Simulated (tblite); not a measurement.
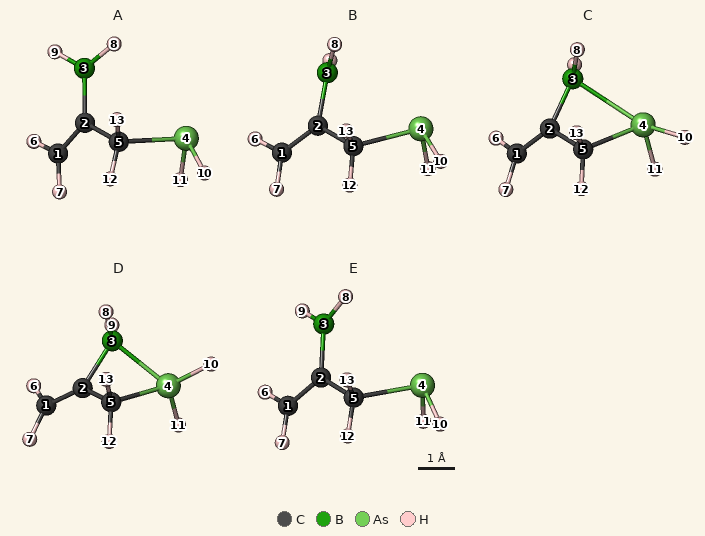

5 geometries from one relaxation of C$_{3}$H$_{8}$AsB, in shuffled order. A ball-and-stick model, seen at a tilt.

Computed with tblite 0.8.0, GFN2-xTB geometry optimisation, gas phase. 

> Put them in the order of the run, from the start to the converged end.

D, C, B, E, A. They are steps 0, 15, 34, 60, 110, at +44.2 kcal/mol, +9.11 kcal/mol, +2.80 kcal/mol, +0.85 kcal/mol relative to the last. After 110 geometry steps the energy has fallen by 44.2 kcal/mol. The atom that moves furthest after the best rigid fit is H10 (1.80 Å). Largest moves by element: H 1.80 Å, B 0.96 Å, As 0.56 Å, C 0.35 Å. Among the contacts that change: B3–As4 2.028 → 3.510 Å, C2–As4 2.394 → 2.882 Å, B3–C5 2.187 → 2.621 Å, As4–H11 1.554 → 1.505 Å. Bonds break: B3–As4 (2.03 → 3.51 Å). Bond angles that change, for instance: H10–As4–H11 118.0° → 89.0°, B3–C2–C5 91.6° → 118.8°, C5–As4–H10 117.9° → 93.5°. Groups turn about C2–C5 by about 25°.

The GFN2-xTB geometry optimisation behind this (13 atoms in its input) needed 0.45 s (wall time) on one thread of Arm Neoverse V2, with a peak memory of 0.18 GiB. The host was shared with other jobs, which can slow a run.
